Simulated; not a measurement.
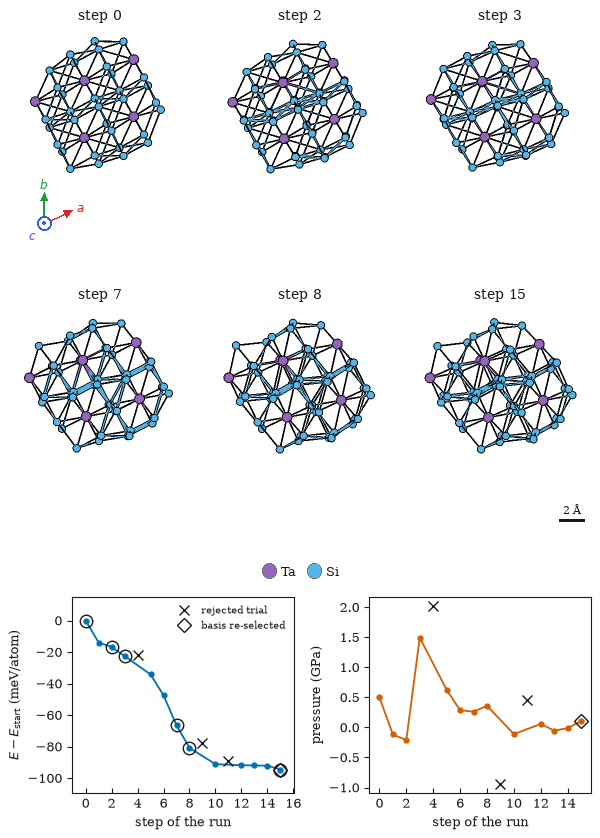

Frames of a relaxation of a crystal of TaSi6 (a generated structure, set up in P-1) (coarse preliminary run), marked on the history of the run. A ball-and-stick model of the atoms within 5.8 Å of the atom that moves most (axes of the cell of the calculation), seen along the c axis.

Computed with an electronic-structure code, DFT PBE, scalar-relativistic, plane waves, PAW.

Input
```yaml
crystal:
  lattice:
    - [4.3392997773, 0.0, 0.0]
    - [1.8829942136, 4.3409819948, 0.0]
    - [0.4108509043, 1.1653565721, 5.6121878965]
  atoms:
    - { symbol: Ta, position: [0.0, 0.0, 0.0] }
    - { symbol: Si, position: [0.2894129205, 0.4376332006, 0.8691695977] }
    - { symbol: Si, position: [0.5489916039, 0.9199568322, 0.7170223963] }
    - { symbol: Si, position: [0.7928990622, 0.3888871898, 0.5911368638] }
    - { symbol: Si, position: [0.2071009378, 0.6111128102, 0.4088631362] }
    - { symbol: Si, position: [0.4510083961, 0.0800431678, 0.2829776037] }
    - { symbol: Si, position: [0.7105870795, 0.5623667994, 0.1308304023] }
basis:
  ecutwfc: 420
kpoints:
  mp_grid: { grid: [4, 4, 4] }
hamiltonian:
  xc: pbe
scf:
  occupations: { method: gaussian, width: 0.1 }
  lower_state_search: "off"
output:
  forces: true
  stress: true
  eigenvalues: true
relax:
  adjacent_minimum: "off"
  f_tol: 0.04
  max_steps: 70
  cell: { stress_tol: 0.4 }
```

Run as
```bash
dft run input.yaml --threads 1 --pin off --max-ram 2560MiB --backend cpu --events-out ev --progress --plain --runs-dir out
```

Describe the path.

The largest moves relative to the cell, 0.66 Å, are those of Si2 and Si7. Si2 goes along [−3 2 −2]. Ta stays in place. Cell: a 4.339 → 4.660 Å (+7.4 %), b 4.732 → 4.666 Å (−1.4 %), c 5.747 → 5.478 Å (−4.7 %), α 77.6° → 79.6°, β 85.9° → 80.9°, γ 66.6° → 75.8°. Volume +6.7 %. Some distances before and after: Si2–Si7 2.753 → 3.953 Å, Ta1–Si2 2.990 → 4.152 Å, Si2–Si6 2.565 → 3.141 Å, Si3–Si6 3.455 → 2.893 Å. Among the angles between lasting bonds that change: Ta1–Si4–Si2 70.3° → 107.7°, Si5–Si2–Si7 115.9° → 148.9°, Si4–Si2–Si7 172.9° → 140.0°. The space group stays P-1 (No. 2). Over 11 accepted moves (15 points after the start) the energy falls by 94.5 meV per atom. The largest force component goes from 0.23 to 0.0063 eV/Å. Pressure: 0.50 GPa at the start and 0.11 GPa at the end. The line search rejected the trial steps at points 4, 9, 11 of the run, counted from 0. The SCF was repeated once at an unchanged geometry on a basis and grid sized afresh for the cell, which shifted the energy by 2.4 meV per atom at most. Energy changes below include the shifts from bases selected anew. From step 0 to 2: Si atoms move most (0.03 Å), volume +0.5 %, energy −16.8 meV per atom. From step 2 to 3: Si atoms move most (0.15 Å), volume +0.2 %, energy −5.8 meV per atom. From step 3 to 7: Si atoms move most (0.34 Å), volume +3.3 %, energy −43.9 meV per atom. From step 7 to 8: Si atoms move most (0.21 Å), volume +1.9 %, energy −14.3 meV per atom. From step 8 to 15: Si atoms move most (0.06 Å), volume +0.7 %, energy −13.7 meV per atom.

```json
{"step": "0", "E − E(0), meV/atom": "0.00", "largest force component, eV/Å": "0.2273", "pressure, GPa": "0.50", "volume, Å³/atom": "15.102", "note": ""}
{"step": "1", "E − E(0), meV/atom": "-13.93", "largest force component, eV/Å": "0.1558", "pressure, GPa": "-0.12", "volume, Å³/atom": "15.144", "note": ""}
{"step": "2", "E − E(0), meV/atom": "-16.78", "largest force component, eV/Å": "0.0757", "pressure, GPa": "-0.21", "volume, Å³/atom": "15.178", "note": ""}
{"step": "3", "E − E(0), meV/atom": "-22.56", "largest force component, eV/Å": "0.2148", "pressure, GPa": "1.49", "volume, Å³/atom": "15.208", "note": ""}
{"step": "4", "E − E(0), meV/atom": "-21.58", "largest force component, eV/Å": "0.3579", "pressure, GPa": "2.02", "volume, Å³/atom": "15.319", "note": "rejected"}
{"step": "5", "E − E(0), meV/atom": "-34.19", "largest force component, eV/Å": "0.2545", "pressure, GPa": "0.62", "volume, Å³/atom": "15.371", "note": ""}
{"step": "6", "E − E(0), meV/atom": "-47.45", "largest force component, eV/Å": "0.2776", "pressure, GPa": "0.29", "volume, Å³/atom": "15.517", "note": ""}
{"step": "7", "E − E(0), meV/atom": "-66.47", "largest force component, eV/Å": "0.3118", "pressure, GPa": "0.26", "volume, Å³/atom": "15.710", "note": ""}
{"step": "8", "E − E(0), meV/atom": "-80.81", "largest force component, eV/Å": "0.4655", "pressure, GPa": "0.36", "volume, Å³/atom": "16.005", "note": ""}
{"step": "9", "E − E(0), meV/atom": "-77.58", "largest force component, eV/Å": "0.3861", "pressure, GPa": "-0.95", "volume, Å³/atom": "16.282", "note": "rejected"}
{"step": "10", "E − E(0), meV/atom": "-91.14", "largest force component, eV/Å": "0.0587", "pressure, GPa": "-0.11", "volume, Å³/atom": "16.140", "note": ""}
{"step": "11", "E − E(0), meV/atom": "-89.11", "largest force component, eV/Å": "0.1135", "pressure, GPa": "0.45", "volume, Å³/atom": "16.014", "note": "rejected"}
{"step": "12", "E − E(0), meV/atom": "-91.83", "largest force component, eV/Å": "0.0362", "pressure, GPa": "0.06", "volume, Å³/atom": "16.125", "note": ""}
{"step": "13", "E − E(0), meV/atom": "-91.98", "largest force component, eV/Å": "0.0279", "pressure, GPa": "-0.05", "volume, Å³/atom": "16.111", "note": ""}
{"step": "14", "E − E(0), meV/atom": "-92.11", "largest force component, eV/Å": "0.0056", "pressure, GPa": "-0.01", "volume, Å³/atom": "16.111", "note": ""}
{"step": "15", "E − E(0), meV/atom": "-94.54", "largest force component, eV/Å": "0.0063", "pressure, GPa": "0.11", "volume, Å³/atom": "16.111", "note": "same geometry, new basis"}
```

The PBE cell relaxation behind this (7 atoms in its input) needed 3.5 min of wall time on one thread of Arm Neoverse N1, with a peak memory of 0.41 GiB. The host was shared, so the time is rough. The program was a development build.
